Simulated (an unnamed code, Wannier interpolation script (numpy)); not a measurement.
# Spin Hall response of honeycomb sheet of AlP

Wanted: a Wannier model of honeycomb sheet of AlP with spin–orbit coupling and its spin Hall conductivity.

Calculated with the unnamed code; PBE, plane waves, spinors with spin–orbit coupling; Wannier interpolation.

## Step 1: The starting structure

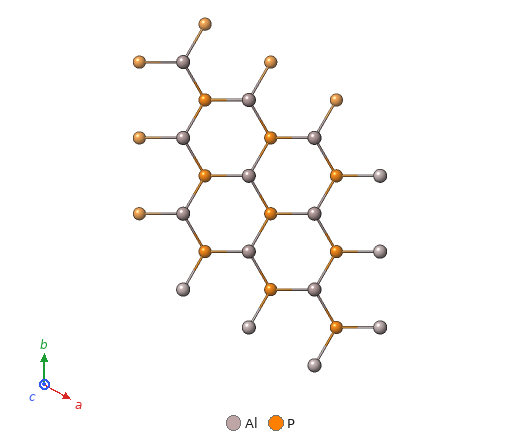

Start, viewed from above; aluminium light grey, phosphorus orange. 3×3×1 cells are drawn. Some periodic images of atoms are drawn too.

The cell holds 2 atoms: 1 Al and 1 P. Cell: a = 3.810 Å, b = 3.810 Å, c = 13.600 Å, α = 90.0°, β = 90.0°, γ = 120.0°. own sheet built from covalent radii, 13 A of vacuum; start for a relaxation. Vacuum lies along c.

 

## Step 2: Coarse relaxation

The built sheet is only a guess, so atoms and in-plane cell are relaxed first, cheaply: no spin–orbit coupling and a coarse mesh. The height of the cell is held.

The input, input.yaml:

```yaml
crystal:
  lattice:
    - [3.809882, 0.0, 0.0]
    - [-1.904941, 3.299455, 0.0]
    - [0.0, 0.0, 13.6]
  atoms:
    - { symbol: Al, position: [0.33333333, 0.66666667, 0.52205882] }
    - { symbol: P, position: [0.66666667, 0.33333333, 0.47794118] }
kpoints:
  mp_grid: { grid: [5, 5, 1] }
scf:
  occupations: { method: fermi_dirac, width: 0.05 }
  max_iter: 100
  lower_state_search: "off"
hamiltonian:
  xc: pbe
  pseudopotentials: { kind: paw, paw: { folder: soft_1 } }
relax:
  adjacent_minimum: "off"
  f_tol: 0.05
  max_steps: 40
  cell: { fix: [c, alpha, beta] }
```

Run with:

```bash
$ dft run input.yaml --threads 4 --pin off --max-ram 10240MiB --backend cpu --events-out ev --progress --plain --runs-dir out
```

Numbers of over 12 decimals in the logs are rounded to 6 here.

Output:

```text
Engine: dft, aarch64-unknown-linux-gnu
Pseudopotentials: kind: paw
Pseudopotential: Al, paw, valence charge 3, recommended cutoff 420 eV (normal), soft_1/Al.paw
Pseudopotential: P, paw, valence charge 5, recommended cutoff 420 eV (normal), soft_1/P.paw
Functional definition: PBE
  parameter kappa = 0.804
  parameter beta = 0.066725
  exchange = pbe_x(kappa = kappa, mu = beta*pi^2/3)
[...]
--- Relaxed structure (5 steps of the walk, 5 accepted, 1 SCFs on fresh bases) ---
  F+E_penalty+E_count = -1293.38421067 eV   max|allowed force component| = 3.486e-3 eV/Å   (the final SCF, on the basis selected at the relaxed cell)
  cell:  # Å, volume = 182.7288 Å³
    - [3.938843, 9.545040364488806e-18, 0]
    - [-1.969422, 3.411138, 0]
    - [0, 0, 13.6]
  atoms:
    - { symbol: Al, position: [0.333333, 0.666667, 0.501030] }
    - { symbol: P, position: [0.666667, 0.333333, 0.498970] }
[key lines of the parts left out:]
SCF converged after 7 iterations
Free energy (F): -1293.384211 eV
Fermi energy:    -1.873825 eV
P = ⅓ Tr σ = 0.0020 GPa (0.020 kbar)
```

Run time: 3.9 s. Hardware: 4 threads of Arm Neoverse N1, shared host; peak memory 0.34 GiB; 12 s of CPU time.

Step by step:

```
step  energy less that of the first step (eV)  largest force component (eV/Å)  pressure (GPa)  volume (Å³)
   1                                   0.0000                          0.4478            0.64       170.96
   2                                  -0.0786                          0.2876            0.03       178.30
   3                                  -0.1073                          0.1290           -0.15       181.90
   4                                  -0.1191                          0.0120            0.04       182.27
   5                                  -0.1197                          0.0035            0.00       182.73
  6*                                  -0.1201                          0.0035            0.00       182.73
```

Relaxation steps marked * repeat the geometry before them on a plane-wave basis chosen anew for their cell, so energy and pressure can jump there.

Forces are held to the 6 operations that the run works with; a distortion that breaks them can't arise in this run.

```
cell as run  before  after  change
      a (Å)   3.810  3.939  +3.4 %
      b (Å)   3.810  3.939  +3.4 %
```

The atoms that moved most (Å, along periodic axes as changes of fractional coordinates times the final cell, across vacuum about the mean position):

```
atom     dx     dy      dz  length
 Al1  0.000  0.000  -0.286   0.286
  P2  0.000  0.000   0.286   0.286
```

The relaxed structure:

```
Al P
1.0
     3.93884    0.00000    0.00000
    -1.96942    3.41114    0.00000
     0.00000    0.00000   13.60000
Al P
1 1
Direct
  0.33333 0.66667 0.50103
  0.66667 0.33333 0.49897
```

## Step 3: Relaxation

A finer mesh and a tighter force limit carry the relaxation on; a new start also renews the basis for the changed cell.

input.yaml, the sections that differ from step 2:

```yaml
crystal:
  lattice:
    - [3.9388433531, 0.0, 0.0]
    - [-1.9694216766, 3.4111384053, 0.0]
    - [0.0, 0.0, 13.6]
  atoms:
    - { symbol: Al, position: [0.3333333333, 0.6666666667, 0.5010295154] }
    - { symbol: P, position: [0.6666666667, 0.3333333333, 0.4989704846] }
kpoints:
  mp_grid: { grid: [7, 7, 1] }
relax:
  adjacent_minimum: "off"
  f_tol: 0.01
  max_steps: 60
  cell: { fix: [c, alpha, beta] }
# scf, hamiltonian: as in step 2
```

Output:

```text
[...]
Crystal: 2 atoms, lattice volume = 182.729 Å³
Basis set: ecut = 420 eV, 3621 PW (Γ), exchange–correlation on 54×54×192 points (8 copies of the dense FFT grid, shifted against one another)
Bands: 8, of which v1, the nominal top of the filled ones, is band 4 counted from 1 (3 counted from 0)
Symmetry: 6 space group operations
[...]
k-points: 8 of 49 (time reversal used)
[...]
-0.000000       0.000000      -0.000038
  P = ⅓ Tr σ = 0.0013 GPa (0.013 kbar)
--- Relaxed structure (1 steps of the walk, 1 accepted, 1 SCFs on fresh bases) ---
[...]
cell:  # Å, volume = 182.7288 Å³
    - [3.938843, 2.88673613717836e-11, 0.0]
    - [-1.969422, 3.411138, 0.0]
    - [0.0, 0.0, 13.6]
  atoms:
    - { symbol: Al, position: [0.333333, 0.666667, 0.5010295154] }
    - { symbol: P, position: [0.666667, 0.333333, 0.4989704846] }
[key lines of the parts left out:]
SCF converged after 6 iterations
Free energy (F): -1293.396669 eV
Fermi energy:    -1.883512 eV
```

The job ended after 1.9 s (4 threads; peak memory 0.35 GiB).

Little changed from the start: no atom moved by 0.005 Å and no cell edge by 0.1 %.

## Step 4: Self-consistent run

Without spin–orbit coupling the spin Hall conductivity of a non-magnetic crystal vanishes, so the run uses two-component states. It also sets the energy scale for the windows of the Wannier step. A path through the zone is solved too, as a test for the model.

The input, input.yaml:

```yaml
crystal:
  lattice:
    - [3.9388433531, 0.0, 0.0]
    - [-1.9694216766, 3.4111384053, 0.0]
    - [0.0, 0.0, 13.6]
  atoms:
    - { symbol: Al, position: [0.3333333333, 0.6666666667, 0.5010295154] }
    - { symbol: P, position: [0.6666666667, 0.3333333333, 0.4989704846] }
kpoints:
  mp_grid: { grid: [6, 6, 1] }
  band_path:
    path:
      - [0.0, 0.0, 0.0]
      - [0.5, 0.0, 0.0]
      - [0.3333333333, 0.3333333333, 0.0]
      - [0.0, 0.0, 0.0]
    npoints: 15
scf:
  occupations: { method: fermi_dirac, width: 0.05 }
  n_extra_bands: 10
  max_iter: 120
  lower_state_search: "off"
  mixing: { algorithm: anderson, beta: 0.1, ndim: 2 }
hamiltonian:
  xc: pbe
  pseudopotentials: { kind: paw_fr, paw: { folder: soft_1 } }
magnetization:
  noncollinear: true
  spin_orbit: true
output:
  write_bands: true
  eigenvalues: true
checkpoint:
  write: ck
basis:
  ecutrho_ratio: 4
```

Output:

```text
[...]
non-collinear run that drives no moment, with spin-orbit: no starting moment large enough to seed its density (crystal.atoms[].spin), no starting occupations that ask for one, no magnetisation constraint and no magnetic field, so the semilocal B_xc is pinned to zero
Crystal: 2 atoms, lattice volume = 182.729 Å³
Basis set: ecut = 420 eV, 3621 PW (Γ)
Bands: 18, of which v1, the nominal top of the filled ones, is band 8 counted from 1 (7 counted from 0)
Symmetry: 6 space group operations + 6 with time reversal
[...]
k-points: 7 of 36 (time reversal used)
Projection manifold: j_resolved (fully-relativistic pseudo-atomic orbitals)
[...]
SCF iter   1: F=—  HF=-1294.069597 eV  |F-HF|=—  |Δ(HF+E_count)|=         —  Δρ=2.56e-2  dr2=2.23e0  dr2_m=0.00e0 (ungated)  ethr=3.10e-3  |M|=0.00e0 ∫|m|=0.00e0 μB  |m|>n=0.0e0 m-floor=0.0e0 τ_xc=0.0e0  β_m=0.10  ⟨swp⟩=10.0  Hψ=1106  notcnv=0
[...]
spin=Noncollinear: Resta preconditioning applied to the charge; magnetization (m_x, m_y, m_z) channels mix plain (no charge-response kernel on spin).
SCF iter   2: F=—  HF=-1293.855465 eV  |F-HF|=—  |Δ(HF+E_count)|=   2.14e-1  Δρ=2.20e-2  dr2=1.55e0  dr2_m=0.00e0 (ungated)  ethr=3.10e-3  |M|=0.00e0 ∫|m|=0.00e0 μB  |m|>n=0.0e0 m-floor=0.0e0 τ_xc=0.0e0  β_m=0.10  ⟨swp⟩=1.1  Hψ=184  notcnv=0  defer=2  κ⁻¹=1.0e0(r=1)
[...]
SCF iter  19: F=-1293.399096 eV  HF=-1293.399096 eV  |F-HF|=3.96e-8  |Δ(HF+E_count)|=   3.24e-9  Δρ=3.92e-6  dr2=5.85e-8  dr2_m=0.00e0 (ungated)  ethr=1.25e-9  |M|=0.00e0 ∫|m|=0.00e0 μB  |m|>n=0.0e0 m-floor=0.0e0 τ_xc=0.0e0  ⟨swp⟩=1.0  Hψ=308  notcnv=0
SCF 1 converged in 19 iterations: F = -1293.399096 eV  dr2 = 5.85e-8
[...]
NSCF: frozen V_eff on 46 k-points
SCF converged after 19 iterations
Stability not checked: this state was not tested for a lower state beside it, because the mixer in use, unlike msr1, does not test its closes by its own steps (another_mixer; see scf.mixing.algorithm and scf.lower_state_search)
Magnetization: |M| = 0.0000 μB,  M = (+0.0000, +0.0000, +0.0000) μB
Absolute magnetization: 0.0000 μB (∫|m|)
  site 0: m = (+0.0000, +0.0000, +0.0000) μB, |m| = 0.0000 μB  (R = 0.94 Å)
  site 1: m = (+0.0000, +0.0000, +0.0000) μB, |m| = 0.0000 μB  (R = 0.94 Å)
Free energy (F): -1293.399096 eV
[...]
Internal energy: -1293.399096 eV  (E = F + TS)
E sigma→0 (E₀):  -1293.399096 eV
Fermi energy:    -1.860967 eV
[...]
--- Band table (eV; the first three rows and the last of 7) ---
  k-point 0: bands = [... 4 lower, -3.9765, -3.9765, -3.9366, -3.9366, -0.6855, -0.6855, 1.3685, 1.3685, ... 6 higher]
  k-point 1: bands = [... 4 lower, -4.6223, -4.6215, -4.2667, -4.2667, 0.0828, 0.0835, 1.3372, 1.3380, ... 6 higher]
  k-point 2: bands = [... 4 lower, -4.7515, -4.7515, -3.8972, -3.8969, -0.3836, -0.3834, 0.6489, 0.6493, ... 6 higher]
  k-point 6: bands = [... 4 lower, -6.4947, -6.4812, -3.0058, -3.0057, -0.3543, -0.3541, 2.3928, 2.3928, ... 6 higher]
```

Elapsed: 11 s, on 4 threads; peak memory 0.53 GiB; 41 s of CPU time.

In the SCF lines HF is the Harris–Foulkes energy and dr2 the Hartree energy of the density residual, in eV; the loop may stop once dr2 is under the threshold and the program's other checks hold. Hψ counts applications of the Hamiltonian.

Read from the output:

```yaml
fermi_energy: -1.861 eV
gap_the_smaller_of_mesh_and_path: 2.32 eV
```

The run, held to time reversal, converged; its Fermi energy lies at -1.86 eV on this program's zero.

## Step 5: Topological invariants

The run restarts from the converged density, follows the filled states over planes of the zone, and reads parities where the symmetry of the state allows it.

input.yaml, the sections that differ from step 4:

```yaml
kpoints:
  mp_grid: { grid: [6, 6, 1] }
checkpoint:
  read: ck
output:
  topological_invariants: true
# crystal, scf, hamiltonian, magnetization, basis: as in step 4
```

Output:

```text
[...]
Crystal: 2 atoms, lattice volume = 182.729 Å³
Basis set: ecut = 420 eV, 3621 PW (Γ)
Bands: 18, of which v1, the nominal top of the filled ones, is band 8 counted from 1 (7 counted from 0)
Symmetry: 6 space group operations + 6 with time reversal
[...]
k-points: 7 of 36 (time reversal used)
[...]
--- Topological invariants of the lowest 8 bands, as many as the electrons (of this functional, at the state reached) ---
  two sampled axes: the sheet's index is ν = 0
  bands 8 and 9 are separated throughout the plane, as estimated from the states at the SCF's k-points
  smallest direct gap kept (no minimum is searched for): 2.6300 eV, known to 9.0e-4 eV, at k = (0.0000, -0.5000, 0.0000) in reciprocal vectors
  plane       ν
  k3 = 0      0
[key lines of the parts left out:]
Converged-ψ floor refinement (derivative, response, wavefunction or occupation consumer): ⟨swp⟩=4.7  Hψ=1336  notcnv=0
SCF converged after 2 iterations
Magnetization: |M| = 0.0000 μB,  M = (+0.0000, +0.0000, +0.0000) μB
Free energy (F): -1293.399096 eV
Fermi energy:    -1.860943 eV
```

Run time: 6.5 s. Hardware: 4 threads; peak memory 0.53 GiB.

Planes of the zone:

```
normal   place  result
    b3  centre   ν = 0
```

The Z₂ index is 0: no edge states are protected by time reversal.

## Step 6: The Wannier set

Hall sums need up to millions of k-points, far too many to solve directly. Wannier functions carry the Hamiltonian from a coarse mesh to any point. States in the frozen window are kept exactly on the mesh, and the wide outer window gives the s and p orbitals states to project on.

Trial orbitals: Al 3s, Al 3p, P 3s and P 3p (16 spinor functions). The windows are counted from -1.84 eV, midway between the highest filled and the lowest empty state of the run before: outer to 11.4 eV above it, frozen to 3.0 eV.

input.yaml, as its differences from that of step 5:

```diff
@@ -27,2 +27,10 @@
 output:
-  topological_invariants: true
+  wannier:
+    kmesh: [4, 4, 1]
+    projections:
+      - { species: Al, l: s, shell: 3 }
+      - { species: Al, l: p, shell: 3 }
+      - { species: P, l: s, shell: 3 }
+      - { species: P, l: p, shell: 3 }
+    seedname: w
+    disentanglement: { window: [-14.59, 9.59], frozen_window: [-14.59, 1.2] }
```

Output:

```text
[...]
Crystal: 2 atoms, lattice volume = 182.729 Å³
Basis set: ecut = 420 eV, 3621 PW (Γ)
Bands: 18, of which v1, the nominal top of the filled ones, is band 8 counted from 1 (7 counted from 0)
Symmetry: 6 space group operations + 6 with time reversal
[...]
k-points: 7 of 36 (time reversal used)
Projection manifold: j_resolved (fully-relativistic pseudo-atomic orbitals)
[...]
SCF iter   2: F=-1293.399096 eV  HF=-1293.399096 eV  |F-HF|=2.65e-8  |Δ(HF+E_count)|=  2.27e-10  Δρ=3.28e-6  dr2=4.03e-8  dr2_m=0.00e0 (ungated)  ethr=7.39e-10  |M|=0.00e0 ∫|m|=0.00e0 μB  |m|>n=0.0e0 m-floor=0.0e0 τ_xc=0.0e0  ⟨swp⟩=9.1  Hψ=656  notcnv=0
SCF 1 converged in 2 iterations: F = -1293.399096 eV  dr2 = 4.03e-8
[...]
the Wannier pass solved 6 of the 16 points of its mesh, and has the states at the others by symmetry: states obtained by the crystal's operations at points that were solved too leave a residual of 2.04e-13 eV (read by the count's bands and the next), within 6.67e-6 eV
[...]
SCF converged after 2 iterations
[...]
Magnetization: |M| = 0.0000 μB,  M = (+0.0000, +0.0000, +0.0000) μB
Absolute magnetization: 0.0000 μB (∫|m|)
  site 0: m = (+0.0000, +0.0000, +0.0000) μB, |m| = 0.0000 μB  (R = 0.94 Å)
  site 1: m = (+0.0000, +0.0000, +0.0000) μB, |m| = 0.0000 μB  (R = 0.94 Å)
Free energy (F): -1293.399096 eV
[...]
Internal energy: -1293.399096 eV  (E = F + TS)
E sigma→0 (E₀):  -1293.399096 eV
Fermi energy:    -1.860943 eV
[...]
--- Band table (eV; the first three rows and the last of 7) ---
  k-point 0: bands = [... 4 lower, -3.9764, -3.9764, -3.9366, -3.9366, -0.6855, -0.6855, 1.3685, 1.3685, ... 6 higher]
  k-point 1: bands = [... 4 lower, -4.6223, -4.6214, -4.2667, -4.2666, 0.0828, 0.0835, 1.3372, 1.3380, ... 6 higher]
  k-point 2: bands = [... 4 lower, -4.7515, -4.7515, -3.8971, -3.8969, -0.3836, -0.3834, 0.6489, 0.6493, ... 6 higher]
  k-point 6: bands = [... 4 lower, -6.4947, -6.4811, -3.0058, -3.0056, -0.3543, -0.3541, 2.3928, 2.3928, ... 6 higher]
```

Wall time 18 s (4 threads); peak memory 0.6 GiB.

The run wrote the overlaps, projections and energies for the next step.

## Step 7: Berry-phase sums

The spin Berry curvature peaks sharply where spin–orbit coupling splits states near the Fermi energy, so the sum is repeated on finer meshes, and a temperature smooths the occupation step.

A script picks the subspace from the projections, lowers the spread by a short descent, and takes spin and orbital operators from the orthonormalised projections. Pairs of states closer than 0.02 eV are damped in the spin and orbital sums (the key broadening serves the optics alone). Meshes are rounded to multiples of the Wannier mesh, and the results are averaged over the point group, which imposes its zeros and equalities. The tops of the windows are set anew from the energies on the Wannier mesh. The cell holds 13.6 Å along the normal, vacuum included. Logs give S/cm of that cell; tables and results give the sheet's conductance, and components with a current or field along the normal have no meaning.

The input, berry.in:

```
seed = w
model = projections
fermi_energy = -1.84557
temperature = 100
threads = 4
meshes = 48 48 1  104 104 1  152 152 1
reduce_mesh = true
outer_window = -14.59 9.47
frozen_window = -14.59 1.45
subspace_iterations = 15
spread_steps = 150
start = atomic
broadening = 0.1
plane = -0.5 -0.5 -0.0  1 0 0  0 1 0
plane_points = 61
bands_file = bands.tsv
path = 0 0 0  0.5 -0 0  0.33333333 0.33333333 0  0 0 0
check_window = 2.66
```

Run with:

```bash
$ python berry.py berry.in
```

Output:

```text
Wannier interpolation of Berry-phase quantities

 bands 42, functions 16, k-points 16 (4 4 1), neighbours 8
 states in the outer window: 32 to 40; frozen: 10 to 12
 subspace: Omega_I = 25.8939 A^2 after 15 iterations; least singular value of the projections 3.97e-02; spread descent 150 steps; share on the trial orbitals 0.9418
 total spread 33.4760 A^2
   n      centre (A)                     spread (A^2)
   1    0.1710    2.3735    5.9140     2.3019
   2    0.7335    2.6966    6.5161     2.4275
   3    0.4115    2.5109    7.5597     2.3947
   4    0.0074    2.2791    7.6890     3.5433
   5   -0.7242    2.8255    6.9025     2.4939
   6   -0.7496    2.7156    6.5543     2.4099
[...]
sums are averaged over 12 operations of the point group (6 with time reversal)

 bands on the path within 2.66 eV of the Fermi level: miss against the run's own, r.m.s. 140.6 meV, largest 580 meV (452 levels)
 model ready after 1 s

 anomalous Hall conductivity at the Fermi level (S/cm)
   mesh            T = 0: yz          zx          xy    |  T: yz          zx          xy       seconds   points summed
   48   48    1          0.0         0.0         0.0  |         0.0         0.0         0.0       0.7      2304
  104  104    1          0.0         0.0         0.0  |         0.0         0.0         0.0       0.4      1120
  152  152    1          0.0         0.0         0.0  |         0.0         0.0         0.0       0.7      2240
 mesh 48 48 1: spin Hall z:xy x:yz y:zx       0.1       0.1       0.1; orbital     -76.2      74.7      71.0; Nernst   0.000   0.000   0.000
 mesh 104 104 1: spin Hall z:xy x:yz y:zx     -16.6       0.1       0.1; orbital     -76.0      74.4      65.4; Nernst   0.000   0.000   0.000
 mesh 152 152 1: spin Hall z:xy x:yz y:zx     -16.6       0.1       0.1; orbital     -76.0      74.4      65.4; Nernst   0.000   0.000   0.000
 largest part removed by the averaging on the shifted mesh 48 48 1 (noise of model and mesh): ahc 0, shc 0, ohc 8

 at the Fermi level, T = 100 K: states below 8.000, density of states 0.000 /eV a cell
[...]
plasma energies xx yy zz (eV):    0.000    0.000    0.000
[...]
spin Hall conductivity ((hbar/e) S/cm); rows current, columns field
   x         0.0        0.0        0.0
             0.0        0.0        0.1
             0.0       -0.1        0.0
   y         0.0        0.0       -0.1
             0.0        0.0        0.0
             0.1        0.0        0.0
   z         0.0      -16.6        0.0
            16.6        0.0        0.0
             0.0        0.0        0.0
 orbital (atom-centred) Hall conductivity ((hbar/e) S/cm); rows current, columns field
   x        -0.8        0.0        0.0
             0.0        0.8       74.4
             0.0      -65.4        0.0
   y         0.0        0.8      -74.4
             0.8        0.0        0.0
            65.4        0.0        0.0
   z         0.0      -76.0        0.0
            76.0        0.0        0.0
             0.0        0.0        0.0
[...]
curvature map on 61 x 61 points: largest |Omega| x y z (A^2)        0.6        1.0       10.0

 done after 4 s
```

It took 5 s on 4 threads; peak memory 0.09 GiB.

The model misses the run's bands near the Fermi energy by more than 50 meV r.m.s. or 400 meV, so its sums are not taken as properties.

Read from the output:

- least singular value of the projections: 0.03969
- miss along the path near the Fermi energy, r.m.s.: 0.1406 eV
- miss along the path near the Fermi energy, largest: 0.5799 eV

[end of part 1 of 2]

[Logs and program files are shortened in this print: banners, set-up blocks, solver, clock and traceback lines can be left out without a mark of their own.]

[Logs are printed without paths, hosts, clocks, repeated set-up lines and the standing remarks that a program may print on its own settings, such as how far it seeks lower states.]

[Hosts, paths, dates, database ids (printed as entryN), source tags and the programs' standing remarks are cut or masked in the printed files.]

[Where a cell is said to come from a database of computed structures, the database is the Materials Project.]

[Lattice constants of own cells that a recipe calls measured were typed without a cited source.]
